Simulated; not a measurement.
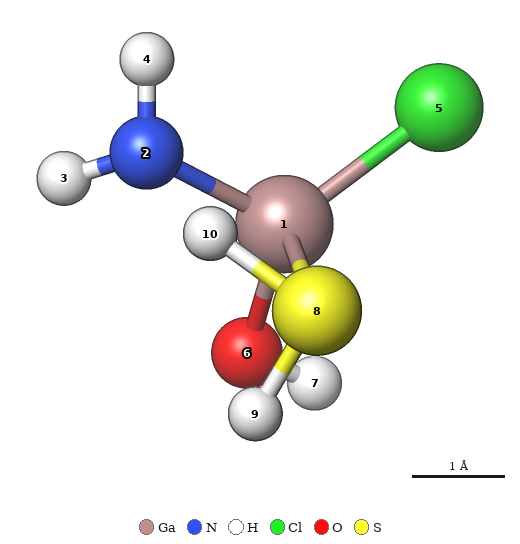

The input geometry (ball-and-stick view, seen at a tilt; atoms are numbered from 1 in the order of the input). Sticks mark near contacts.

**GaNH$_{5}$SClO: molecular dynamics (part 1 of 5)**

GaNH$_{5}$SClO, computed with RKS PBE0/def2-SVP.

It belongs to a series of runs on one base structure; here: dynamics from the highest image of the converged band. Figures and captions count atoms from 1; the log counts them from 0 in places.

Input file:
```yaml
crystal:
  periodic: [false, false, false]
  atoms:
    - { symbol: Ga, position_ang: [-0.020459, -0.285298, 0.260261] }
    - { symbol: "N", position_ang: [0.077254, -0.215385, 2.153059] }
    - { symbol: H, position_ang: [-0.807026, -0.006348, 2.616013] }
    - { symbol: H, position_ang: [0.786758, 0.40442, 2.541879] }
    - { symbol: Cl, position_ang: [1.533527, 0.692222, -0.880962] }
    - { symbol: O, position_ang: [-1.690477, -0.407969, -0.365414] }
    - { symbol: H, position_ang: [-1.757583, -0.330253, -1.322324] }
    - { symbol: S, position_ang: [0.730721, -2.690225, 0.696132] }
    - { symbol: H, position_ang: [-0.555079, -3.108253, 0.698793] }
    - { symbol: H, position_ang: [0.522666, -1.82651, 1.845463] }
basis:
  gaussian: { orbitals: def2-SVP }
hamiltonian:
  xc: pbe0
md:
  timestep: 0.5
  n_steps: 200
  ensemble: nve
  temperature: 300.0
  initial_velocities: maxwell_boltzmann
  seed: 4634
```

Machine: 4 threads of Intel Xeon (Sapphire Rapids), 32 GiB of memory available, shared host.

Launched with:
```bash
dft run input.yaml --threads 4 --pin off --max-ram 5120MiB --backend cpu --events-out ev --progress --plain --runs-dir out
```

Output:
```
Engine: dft, x86_64-unknown-linux-gnu
Functional definition: PBE0
  parameter a = 0.25
  parameter kappa = 0.804
  parameter beta = 0.06672455060314922
  exchange = (1 - a)*pbe_x(kappa = kappa, mu = beta*pi^2/3) + a*exact_x
  correlation = pbe_c(beta = beta)
1245 factors; integrals over basis functions are off by at most 5.7e-4 eV
mean field evaluation 1: about -79312.6645 eV, gradient 7.2e1 eV
mean field evaluation 2: about -79288.3066 eV, gradient 1.3e2 eV
mean field evaluation 4: about -79322.1641 eV, gradient 7.6e0 eV
mean field evaluation 8: about -79322.2921 eV, gradient 4.2e-1 eV
mean field evaluation 16: about -79322.2925 eV, gradient 1.8e-5 eV
mean field -79322.29250414 eV, -2915.0404829463 hartree, gradient 1.9e-5 eV, S^2 0.000000; 0 other end points of the search recorded, 0 dependent functions left out
the calculation of the forces begins
reference -79322.29253294 eV, -2915.0404840047 hartree; 42, 42 occupied and 79, 79 virtual orbitals, 1245 factors
md step     0: t =     0.00 fs  T =   300.0 K  F+E_penalty+E_count = -79322.29250414 eV  E_kin = 0.310224 eV  conserved = -79321.98228015 eV  (28 SCF iters)
these checks for a lower state are left out or cut short: starts, cluster_reference, orbital_swaps, neighbouring_geometries, increment
1245 factors; integrals over basis functions are off by at most 5.8e-4 eV
mean field -79322.28049125 eV, -2915.0400414806 hartree, gradient 8.6e-6 eV, S^2 0.000000; 0 other end points of the search recorded, 0 dependent functions left out
the calculation of the forces begins
reference -79322.28052013 eV, -2915.0400425418 hartree; 42, 42 occupied and 79, 79 virtual orbitals, 1245 factors
md step     1: t =     0.50 fs  T =   288.7 K  F+E_penalty+E_count = -79322.28049125 eV  E_kin = 0.298496 eV  conserved = -79321.98199528 eV  (31 SCF iters)
[... from here on the SCF iterations and repeated set-up lines of each step are left out, up to the last step ...]
md step     2: t =     1.00 fs  T =   259.4 K  F+E_penalty+E_count = -79322.24942312 eV  E_kin = 0.268279 eV  conserved = -79321.98114411 eV  (31 SCF iters)
md step     3: t =     1.50 fs  T =   224.8 K  F+E_penalty+E_count = -79322.21264337 eV  E_kin = 0.232497 eV  conserved = -79321.98014606 eV  (31 SCF iters)
md step     4: t =     2.00 fs  T =   199.2 K  F+E_penalty+E_count = -79322.18559369 eV  E_kin = 0.206036 eV  conserved = -79321.97955732 eV  (31 SCF iters)
md step     5: t =     2.50 fs  T =   191.2 K  F+E_penalty+E_count = -79322.17741658 eV  E_kin = 0.197744 eV  conserved = -79321.97967225 eV  (31 SCF iters)
md step     6: t =     3.00 fs  T =   199.4 K  F+E_penalty+E_count = -79322.18652168 eV  E_kin = 0.206216 eV  conserved = -79321.98030550 eV  (31 SCF iters)
md step     7: t =     3.50 fs  T =   214.9 K  F+E_penalty+E_count = -79322.20319834 eV  E_kin = 0.222181 eV  conserved = -79321.98101761 eV  (31 SCF iters)
md step     8: t =     4.00 fs  T =   226.9 K  F+E_penalty+E_count = -79322.21615932 eV  E_kin = 0.234676 eV  conserved = -79321.98148315 eV  (31 SCF iters)
md step     9: t =     4.50 fs  T =   228.3 K  F+E_penalty+E_count = -79322.21772803 eV  E_kin = 0.236120 eV  conserved = -79321.98160819 eV  (31 SCF iters)
md step    10: t =     5.00 fs  T =   216.8 K  F+E_penalty+E_count = -79322.20565709 eV  E_kin = 0.224234 eV  conserved = -79321.98142297 eV  (31 SCF iters)
md step    11: t =     5.50 fs  T =   195.2 K  F+E_penalty+E_count = -79322.18284688 eV  E_kin = 0.201862 eV  conserved = -79321.98098498 eV  (31 SCF iters)
md step    12: t =     6.00 fs  T =   170.1 K  F+E_penalty+E_count = -79322.15632567 eV  E_kin = 0.175923 eV  conserved = -79321.98040223 eV  (31 SCF iters)
md step    13: t =     6.50 fs  T =   150.3 K  F+E_penalty+E_count = -79322.13530424 eV  E_kin = 0.155410 eV  conserved = -79321.97989410 eV  (31 SCF iters)
md step    14: t =     7.00 fs  T =   143.0 K  F+E_penalty+E_count = -79322.12762375 eV  E_kin = 0.147877 eV  conserved = -79321.97974720 eV  (31 SCF iters)
md step    15: t =     7.50 fs  T =   150.2 K  F+E_penalty+E_count = -79322.13543278 eV  E_kin = 0.155310 eV  conserved = -79321.98012327 eV  (31 SCF iters)
md step    16: t =     8.00 fs  T =   166.4 K  F+E_penalty+E_count = -79322.15292791 eV  E_kin = 0.172054 eV  conserved = -79321.98087417 eV  (31 SCF iters)
md step    17: t =     8.50 fs  T =   181.0 K  F+E_penalty+E_count = -79322.16873386 eV  E_kin = 0.187159 eV  conserved = -79321.98157526 eV  (31 SCF iters)
md step    18: t =     9.00 fs  T =   184.3 K  F+E_penalty+E_count = -79322.17235205 eV  E_kin = 0.190567 eV  conserved = -79321.98178492 eV  (29 SCF iters)
md step    19: t =     9.50 fs  T =   173.5 K  F+E_penalty+E_count = -79322.16075915 eV  E_kin = 0.179401 eV  conserved = -79321.98135788 eV  (31 SCF iters)
md step    20: t =    10.00 fs  T =   154.6 K  F+E_penalty+E_count = -79322.14047443 eV  E_kin = 0.159885 eV  conserved = -79321.98058918 eV  (31 SCF iters)
md step    21: t =    10.50 fs  T =   138.3 K  F+E_penalty+E_count = -79322.12308128 eV  E_kin = 0.143062 eV  conserved = -79321.98001902 eV  (31 SCF iters)
md step    22: t =    11.00 fs  T =   132.7 K  F+E_penalty+E_count = -79322.11721724 eV  E_kin = 0.137228 eV  conserved = -79321.97998909 eV  (31 SCF iters)
md step    23: t =    11.50 fs  T =   138.4 K  F+E_penalty+E_count = -79322.12346195 eV  E_kin = 0.143078 eV  conserved = -79321.98038423 eV  (31 SCF iters)
md step    24: t =    12.00 fs  T =   149.9 K  F+E_penalty+E_count = -79322.13583159 eV  E_kin = 0.154995 eV  conserved = -79321.98083638 eV  (31 SCF iters)
md step    25: t =    12.50 fs  T =   160.6 K  F+E_penalty+E_count = -79322.14712535 eV  E_kin = 0.166032 eV  conserved = -79321.98109341 eV  (31 SCF iters)
md step    26: t =    13.00 fs  T =   166.1 K  F+E_penalty+E_count = -79322.15288150 eV  E_kin = 0.171739 eV  conserved = -79321.98114216 eV  (31 SCF iters)
md step    27: t =    13.50 fs  T =   165.2 K  F+E_penalty+E_count = -79322.15190867 eV  E_kin = 0.170825 eV  conserved = -79321.98108370 eV  (31 SCF iters)
md step    28: t =    14.00 fs  T =   158.6 K  F+E_penalty+E_count = -79322.14498109 eV  E_kin = 0.164000 eV  conserved = -79321.98098081 eV  (31 SCF iters)
md step    29: t =    14.50 fs  T =   148.0 K  F+E_penalty+E_count = -79322.13389854 eV  E_kin = 0.153083 eV  conserved = -79321.98081535 eV  (31 SCF iters)
md step    30: t =    15.00 fs  T =   136.4 K  F+E_penalty+E_count = -79322.12160728 eV  E_kin = 0.141051 eV  conserved = -79321.98055626 eV  (31 SCF iters)
md step    31: t =    15.50 fs  T =   127.8 K  F+E_penalty+E_count = -79322.11243077 eV  E_kin = 0.132162 eV  conserved = -79321.98026837 eV  (31 SCF iters)
md step    32: t =    16.00 fs  T =   126.5 K  F+E_penalty+E_count = -79322.11090881 eV  E_kin = 0.130768 eV  conserved = -79321.98014082 eV  (31 SCF iters)
md step    33: t =    16.50 fs  T =   134.0 K  F+E_penalty+E_count = -79322.11896520 eV  E_kin = 0.138616 eV  conserved = -79321.98034932 eV  (31 SCF iters)
md step    34: t =    17.00 fs  T =   147.6 K  F+E_penalty+E_count = -79322.13348192 eV  E_kin = 0.152646 eV  conserved = -79321.98083633 eV  (31 SCF iters)
md step    35: t =    17.50 fs  T =   160.6 K  F+E_penalty+E_count = -79322.14732499 eV  E_kin = 0.166053 eV  conserved = -79321.98127155 eV  (31 SCF iters)
md step    36: t =    18.00 fs  T =   167.2 K  F+E_penalty+E_count = -79322.15420364 eV  E_kin = 0.172882 eV  conserved = -79321.98132198 eV  (31 SCF iters)
md step    37: t =    18.50 fs  T =   166.7 K  F+E_penalty+E_count = -79322.15341704 eV  E_kin = 0.172424 eV  conserved = -79321.98099289 eV  (29 SCF iters)
md step    38: t =    19.00 fs  T =   163.5 K  F+E_penalty+E_count = -79322.14971104 eV  E_kin = 0.169076 eV  conserved = -79321.98063528 eV  (31 SCF iters)
md step    39: t =    19.50 fs  T =   162.2 K  F+E_penalty+E_count = -79322.14825603 eV  E_kin = 0.167695 eV  conserved = -79321.98056123 eV  (31 SCF iters)
md step    40: t =    20.00 fs  T =   163.9 K  F+E_penalty+E_count = -79322.15016303 eV  E_kin = 0.169437 eV  conserved = -79321.98072569 eV  (30 SCF iters)
md step    41: t =    20.50 fs  T =   166.5 K  F+E_penalty+E_count = -79322.15300248 eV  E_kin = 0.172148 eV  conserved = -79321.98085473 eV  (32 SCF iters)
md step    42: t =    21.00 fs  T =   168.2 K  F+E_penalty+E_count = -79322.15468642 eV  E_kin = 0.173906 eV  conserved = -79321.98078037 eV  (31 SCF iters)
md step    43: t =    21.50 fs  T =   169.7 K  F+E_penalty+E_count = -79322.15601881 eV  E_kin = 0.175451 eV  conserved = -79321.98056817 eV  (31 SCF iters)
md step    44: t =    22.00 fs  T =   173.6 K  F+E_penalty+E_count = -79322.15989186 eV  E_kin = 0.179492 eV  conserved = -79321.98039976 eV  (31 SCF iters)
md step    45: t =    22.50 fs  T =   182.0 K  F+E_penalty+E_count = -79322.16866000 eV  E_kin = 0.188249 eV  conserved = -79321.98041118 eV  (31 SCF iters)
md step    46: t =    23.00 fs  T =   194.8 K  F+E_penalty+E_count = -79322.18207421 eV  E_kin = 0.201460 eV  conserved = -79321.98061455 eV  (31 SCF iters)
md step    47: t =    23.50 fs  T =   209.0 K  F+E_penalty+E_count = -79322.19704575 eV  E_kin = 0.216138 eV  conserved = -79321.98090753 eV  (31 SCF iters)
md step    48: t =    24.00 fs  T =   220.5 K  F+E_penalty+E_count = -79322.20916009 eV  E_kin = 0.228021 eV  conserved = -79321.98113949 eV  (31 SCF iters)
md step    49: t =    24.50 fs  T =   226.0 K  F+E_penalty+E_count = -79322.21493314 eV  E_kin = 0.233727 eV  conserved = -79321.98120592 eV  (31 SCF iters)
md step    50: t =    25.00 fs  T =   224.6 K  F+E_penalty+E_count = -79322.21340320 eV  E_kin = 0.232292 eV  conserved = -79321.98111127 eV  (31 SCF iters)
md step    51: t =    25.50 fs  T =   217.8 K  F+E_penalty+E_count = -79322.20613196 eV  E_kin = 0.225192 eV  conserved = -79321.98094033 eV  (31 SCF iters)
md step    52: t =    26.00 fs  T =   208.2 K  F+E_penalty+E_count = -79322.19604257 eV  E_kin = 0.215292 eV  conserved = -79321.98075102 eV  (31 SCF iters)
md step    53: t =    26.50 fs  T =   199.2 K  F+E_penalty+E_count = -79322.18651921 eV  E_kin = 0.205977 eV  conserved = -79321.98054222 eV  (31 SCF iters)
md step    54: t =    27.00 fs  T =   194.1 K  F+E_penalty+E_count = -79322.18113785 eV  E_kin = 0.200766 eV  conserved = -79321.98037171 eV  (31 SCF iters)
md step    55: t =    27.50 fs  T =   195.5 K  F+E_penalty+E_count = -79322.18253063 eV  E_kin = 0.202119 eV  conserved = -79321.98041140 eV  (31 SCF iters)
md step    56: t =    28.00 fs  T =   202.2 K  F+E_penalty+E_count = -79322.18988742 eV  E_kin = 0.209139 eV  conserved = -79321.98074837 eV  (29 SCF iters)
md step    57: t =    28.50 fs  T =   209.6 K  F+E_penalty+E_count = -79322.19789376 eV  E_kin = 0.216704 eV  conserved = -79321.98118934 eV  (31 SCF iters)
md step    58: t =    29.00 fs  T =   211.1 K  F+E_penalty+E_count = -79322.19966500 eV  E_kin = 0.218260 eV  conserved = -79321.98140509 eV  (30 SCF iters)
md step    59: t =    29.50 fs  T =   203.5 K  F+E_penalty+E_count = -79322.19162844 eV  E_kin = 0.210392 eV  conserved = -79321.98123638 eV  (31 SCF iters)
md step    60: t =    30.00 fs  T =   188.8 K  F+E_penalty+E_count = -79322.17601690 eV  E_kin = 0.195225 eV  conserved = -79321.98079233 eV  (31 SCF iters)
md step    61: t =    30.50 fs  T =   173.2 K  F+E_penalty+E_count = -79322.15938964 eV  E_kin = 0.179073 eV  conserved = -79321.98031703 eV  (31 SCF iters)
md step    62: t =    31.00 fs  T =   163.4 K  F+E_penalty+E_count = -79322.14896385 eV  E_kin = 0.168936 eV  conserved = -79321.98002795 eV  (31 SCF iters)
md step    63: t =    31.50 fs  T =   163.6 K  F+E_penalty+E_count = -79322.14919529 eV  E_kin = 0.169158 eV  conserved = -79321.98003681 eV  (31 SCF iters)
md step    64: t =    32.00 fs  T =   173.7 K  F+E_penalty+E_count = -79322.15994247 eV  E_kin = 0.179603 eV  conserved = -79321.98033965 eV  (31 SCF iters)
md step    65: t =    32.50 fs  T =   189.2 K  F+E_penalty+E_count = -79322.17648978 eV  E_kin = 0.195659 eV  conserved = -79321.98083068 eV  (31 SCF iters)
md step    66: t =    33.00 fs  T =   203.0 K  F+E_penalty+E_count = -79322.19124300 eV  E_kin = 0.209918 eV  conserved = -79321.98132452 eV  (31 SCF iters)
md step    67: t =    33.50 fs  T =   208.0 K  F+E_penalty+E_count = -79322.19669555 eV  E_kin = 0.215095 eV  conserved = -79321.98160038 eV  (31 SCF iters)
md step    68: t =    34.00 fs  T =   200.6 K  F+E_penalty+E_count = -79322.18889343 eV  E_kin = 0.207410 eV  conserved = -79321.98148382 eV  (31 SCF iters)
md step    69: t =    34.50 fs  T =   182.9 K  F+E_penalty+E_count = -79322.17006900 eV  E_kin = 0.189114 eV  conserved = -79321.98095546 eV  (31 SCF iters)
md step    70: t =    35.00 fs  T =   163.0 K  F+E_penalty+E_count = -79322.14876971 eV  E_kin = 0.168537 eV  conserved = -79321.98023270 eV  (31 SCF iters)
md step    71: t =    35.50 fs  T =   151.4 K  F+E_penalty+E_count = -79322.13632482 eV  E_kin = 0.156593 eV  conserved = -79321.97973219 eV  (31 SCF iters)
md step    72: t =    36.00 fs  T =   155.3 K  F+E_penalty+E_count = -79322.14042089 eV  E_kin = 0.160589 eV  conserved = -79321.97983140 eV  (31 SCF iters)
md step    73: t =    36.50 fs  T =   173.1 K  F+E_penalty+E_count = -79322.15949107 eV  E_kin = 0.178955 eV  conserved = -79321.98053642 eV  (31 SCF iters)
md step    74: t =    37.00 fs  T =   194.7 K  F+E_penalty+E_count = -79322.18270728 eV  E_kin = 0.201297 eV  conserved = -79321.98140984 eV  (30 SCF iters)
md step    75: t =    37.50 fs  T =   207.5 K  F+E_penalty+E_count = -79322.19649898 eV  E_kin = 0.214586 eV  conserved = -79321.98191250 eV  (29 SCF iters)
md step    76: t =    38.00 fs  T =   203.9 K  F+E_penalty+E_count = -79322.19268417 eV  E_kin = 0.210881 eV  conserved = -79321.98180293 eV  (31 SCF iters)
md step    77: t =    38.50 fs  T =   184.9 K  F+E_penalty+E_count = -79322.17237901 eV  E_kin = 0.191166 eV  conserved = -79321.98121288 eV  (31 SCF iters)
md step    78: t =    39.00 fs  T =   158.4 K  F+E_penalty+E_count = -79322.14429339 eV  E_kin = 0.163835 eV  conserved = -79321.98045851 eV  (31 SCF iters)
md step    79: t =    39.50 fs  T =   135.5 K  F+E_penalty+E_count = -79322.11998025 eV  E_kin = 0.140139 eV  conserved = -79321.97984142 eV  (31 SCF iters)
md step    80: t =    40.00 fs  T =   125.2 K  F+E_penalty+E_count = -79322.10905990 eV  E_kin = 0.129502 eV  conserved = -79321.97955782 eV  (25 SCF iters)
md step    81: t =    40.50 fs  T =   131.8 K  F+E_penalty+E_count = -79322.11598726 eV  E_kin = 0.136300 eV  conserved = -79321.97968749 eV  (25 SCF iters)
md step    82: t =    41.00 fs  T =   153.3 K  F+E_penalty+E_count = -79322.13870337 eV  E_kin = 0.158501 eV  conserved = -79321.98020200 eV  (25 SCF iters)
md step    83: t =    41.50 fs  T =   182.0 K  F+E_penalty+E_count = -79322.16912182 eV  E_kin = 0.188162 eV  conserved = -79321.98096002 eV  (31 SCF iters)
md step    84: t =    42.00 fs  T =   206.7 K  F+E_penalty+E_count = -79322.19548837 eV  E_kin = 0.213786 eV  conserved = -79321.98170225 eV  (31 SCF iters)
md step    85: t =    42.50 fs  T =   217.1 K  F+E_penalty+E_count = -79322.20659032 eV  E_kin = 0.224503 eV  conserved = -79321.98208721 eV  (31 SCF iters)
md step    86: t =    43.00 fs  T =   208.1 K  F+E_penalty+E_count = -79322.19705629 eV  E_kin = 0.215222 eV  conserved = -79321.98183418 eV  (31 SCF iters)
md step    87: t =    43.50 fs  T =   184.2 K  F+E_penalty+E_count = -79322.17142193 eV  E_kin = 0.190459 eV  conserved = -79321.98096245 eV  (31 SCF iters)
md step    88: t =    44.00 fs  T =   158.1 K  F+E_penalty+E_count = -79322.14344718 eV  E_kin = 0.163513 eV  conserved = -79321.97993390 eV  (31 SCF iters)
md step    89: t =    44.50 fs  T =   144.6 K  F+E_penalty+E_count = -79322.12892281 eV  E_kin = 0.149504 eV  conserved = -79321.97941896 eV  (25 SCF iters)
md step    90: t =    45.00 fs  T =   150.8 K  F+E_penalty+E_count = -79322.13569122 eV  E_kin = 0.155938 eV  conserved = -79321.97975338 eV  (25 SCF iters)
md step    91: t =    45.50 fs  T =   172.2 K  F+E_penalty+E_count = -79322.15870335 eV  E_kin = 0.178056 eV  conserved = -79321.98064776 eV  (31 SCF iters)
md step    92: t =    46.00 fs  T =   196.0 K  F+E_penalty+E_count = -79322.18421016 eV  E_kin = 0.202721 eV  conserved = -79321.98148870 eV  (31 SCF iters)
md step    93: t =    46.50 fs  T =   209.9 K  F+E_penalty+E_count = -79322.19889773 eV  E_kin = 0.217057 eV  conserved = -79321.98184045 eV  (31 SCF iters)
md step    94: t =    47.00 fs  T =   208.0 K  F+E_penalty+E_count = -79322.19671221 eV  E_kin = 0.215068 eV  conserved = -79321.98164433 eV  (31 SCF iters)
md step    95: t =    47.50 fs  T =   192.5 K  F+E_penalty+E_count = -79322.18012847 eV  E_kin = 0.199029 eV  conserved = -79321.98109949 eV  (29 SCF iters)
md step    96: t =    48.00 fs  T =   171.0 K  F+E_penalty+E_count = -79322.15730300 eV  E_kin = 0.176828 eV  conserved = -79321.98047455 eV  (31 SCF iters)
md step    97: t =    48.50 fs  T =   152.7 K  F+E_penalty+E_count = -79322.13789875 eV  E_kin = 0.157905 eV  conserved = -79321.97999395 eV  (31 SCF iters)
md step    98: t =    49.00 fs  T =   144.7 K  F+E_penalty+E_count = -79322.12944681 eV  E_kin = 0.149645 eV  conserved = -79321.97980212 eV  (25 SCF iters)
md step    99: t =    49.50 fs  T =   149.9 K  F+E_penalty+E_count = -79322.13496518 eV  E_kin = 0.155010 eV  conserved = -79321.97995551 eV  (25 SCF iters)
md step   100: t =    50.00 fs  T =   166.0 K  F+E_penalty+E_count = -79322.15203970 eV  E_kin = 0.171625 eV  conserved = -79321.98041420 eV  (31 SCF iters)
md step   101: t =    50.50 fs  T =   186.2 K  F+E_penalty+E_count = -79322.17353284 eV  E_kin = 0.192508 eV  conserved = -79321.98102528 eV  (31 SCF iters)
md step   102: t =    51.00 fs  T =   201.7 K  F+E_penalty+E_count = -79322.19011369 eV  E_kin = 0.208585 eV  conserved = -79321.98152910 eV  (31 SCF iters)
md step   103: t =    51.50 fs  T =   205.7 K  F+E_penalty+E_count = -79322.19435807 eV  E_kin = 0.212713 eV  conserved = -79321.98164514 eV  (31 SCF iters)
md step   104: t =    52.00 fs  T =   197.0 K  F+E_penalty+E_count = -79322.18495529 eV  E_kin = 0.203699 eV  conserved = -79321.98125600 eV  (31 SCF iters)
md step   105: t =    52.50 fs  T =   181.5 K  F+E_penalty+E_count = -79322.16824941 eV  E_kin = 0.187682 eV  conserved = -79321.98056741 eV  (30 SCF iters)
md step   106: t =    53.00 fs  T =   169.2 K  F+E_penalty+E_count = -79322.15495234 eV  E_kin = 0.174932 eV  conserved = -79321.98002003 eV  (31 SCF iters)
md step   107: t =    53.50 fs  T =   167.9 K  F+E_penalty+E_count = -79322.15352147 eV  E_kin = 0.173576 eV  conserved = -79321.97994541 eV  (31 SCF iters)
md step   108: t =    54.00 fs  T =   178.8 K  F+E_penalty+E_count = -79322.16517518 eV  E_kin = 0.184852 eV  conserved = -79321.98032330 eV  (32 SCF iters)
md step   109: t =    54.50 fs  T =   196.5 K  F+E_penalty+E_count = -79322.18406808 eV  E_kin = 0.203188 eV  conserved = -79321.98088043 eV  (30 SCF iters)
md step   110: t =    55.00 fs  T =   212.8 K  F+E_penalty+E_count = -79322.20136251 eV  E_kin = 0.220030 eV  conserved = -79321.98133220 eV  (31 SCF iters)
```

Timing: the PBE0/def2-SVP dynamics run behind this (10 atoms in its input) needed 5.5 min (wall time) on 4 threads of Intel Xeon Platinum 8488C (Sapphire Rapids). The machine was shared, and the program was a development build.
